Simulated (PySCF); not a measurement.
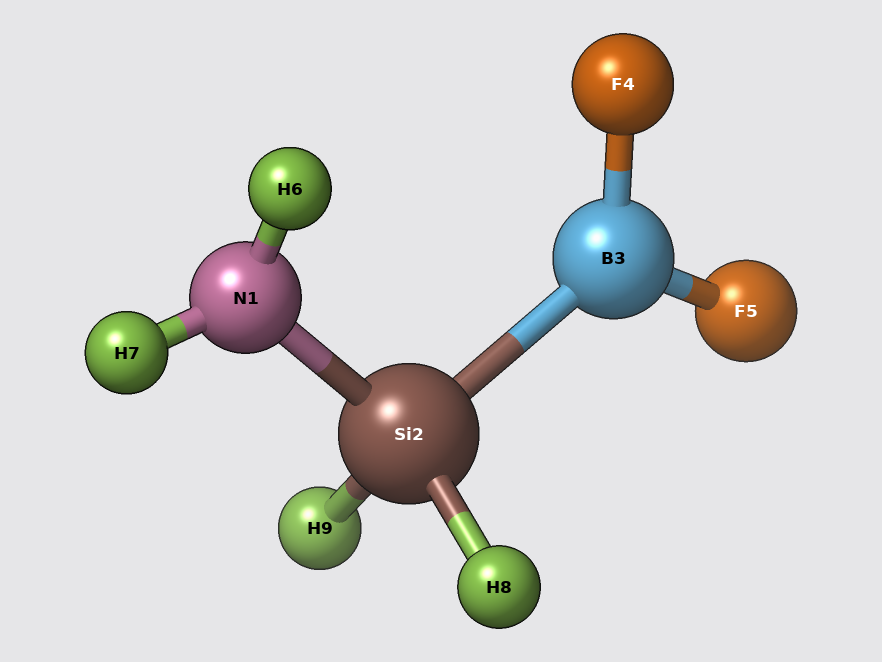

Computed geometry: PBE0-D3(BJ)/def2-SVP optimisation. No frequency run is at hand to confirm it as a minimum. Method: GIAO PBE0/pcSseg-1 NMR shielding, non-relativistic, gas phase (PySCF 2.14.0), and the same with a continuum solvent (IEF-PCM, Bondi radii x 1.2, gas-phase geometry).

How do dipole (D), HOMO–LUMO gap (eV), σ(F5) (ppm), σ(F4) (ppm), σ(H7) (ppm) change in acetone (ε = 20.5), dimethylsulfoxide (ε = 46.8)?

```tsv
medium	dipole (D)	HOMO–LUMO gap (eV)	σ(F5) (ppm)	σ(F4) (ppm)	σ(H7) (ppm)
gas phase	1.98	6.72	198.0	198.2	31.48
acetone	2.31	6.63	205.2	204.1	30.95
dimethylsulfoxide	2.33	6.63	205.5	204.4	30.92
```

Cost: 3 timed runs behind this (PBE0/pcSseg-1 NMR shielding; inputs of 9 atoms) took 18 to 26 s of wall time each, on one thread of Intel Xeon at 2.5 GHz. The hosts were shared with other jobs.
